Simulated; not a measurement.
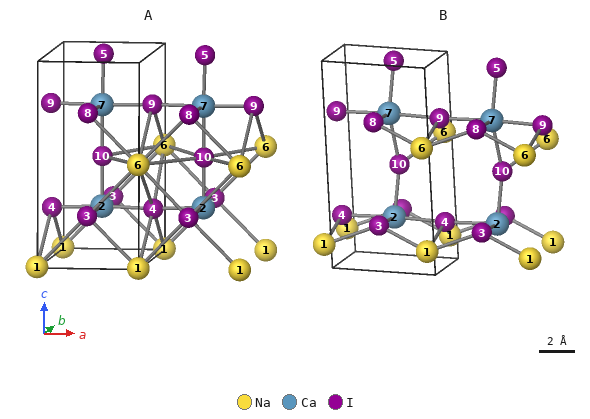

Two geometries of crystalline NaCaI₃ (built on the cubic perovskite type), drawn at one scale. One is the start of a relaxation, the other its converged end. Style: ball-and-stick. Shown: the cell of the calculation, reduced to other axes, repeated 2 × 1 × 1 with one cell outlined, slightly off an axis. Lengths and directions refer to the drawn axes.

Level of theory: DFT, PBEsol, plane waves, PAW. Settings: plane-wave cutoff 420 eV; k-point mesh 2 × 4 × 4; occupations fermi dirac; smearing width 0.05 eV; no spin polarisation; cell and atoms relaxed; force threshold 0.01 eV/Å; at most 120 steps.

### Which geometry has the lower energy?

Structure B is the relaxed one. Case: shaken. The atom that moves furthest relative to the cell is Na1 (1.45 Å along [−1 −1 2]). By element the largest moves are Na 1.45 Å, I 0.62 Å, Ca 0.39 Å. The drawn cell changes as follows: a 5.978 → 6.119 Å (+2.4 %), b 6.082 → 6.117 Å (+0.6 %), c 12.058 → 12.145 Å (+0.7 %), α 89.7° → 93.5°, β 88.2° → 93.5°, γ 89.3° → 93.0°; the volume changes by +3.2 %. Some distances before and after: Na1–I8 4.200 → 5.985 Å, I3–Na6 4.183 → 5.968 Å, I4–Na6 4.368 → 5.979 Å, Na6–I10 4.409 → 5.703 Å. Bond angles that change, for instance: Ca2–I10–Ca7 178.4° → 161.1°, I5–Ca2–I10 178.0° → 161.0°, Ca2–I5–Ca7 176.8° → 161.1°. The space group stays P1 (No. 1). After 19 accepted moves (21 points after the start) the energy has fallen by 80.3 meV per atom. The largest force component goes from 0.51 to 0.0096 eV/Å. Pressure: 0.14 GPa at the start and 0.00 GPa at the end. The line search rejected the trial step at point 10 of the run, counted from 0. At 1 point the geometry stayed and the basis and grid were re-selected for the new cell (energy shift of 0.1 meV per atom at most each time).

Timing: the PBEsol relaxation behind this (10 atoms in its input) took 12 min of wall time on 2 threads of Arm Neoverse V2, with a peak memory of 1 GiB. Command: `dft run input.yaml --threads 2 --pin off --max-ram 2211MiB --backend cpu --events-out ev --progress --plain --runs-dir out`. The host was shared, and the program was a development build.
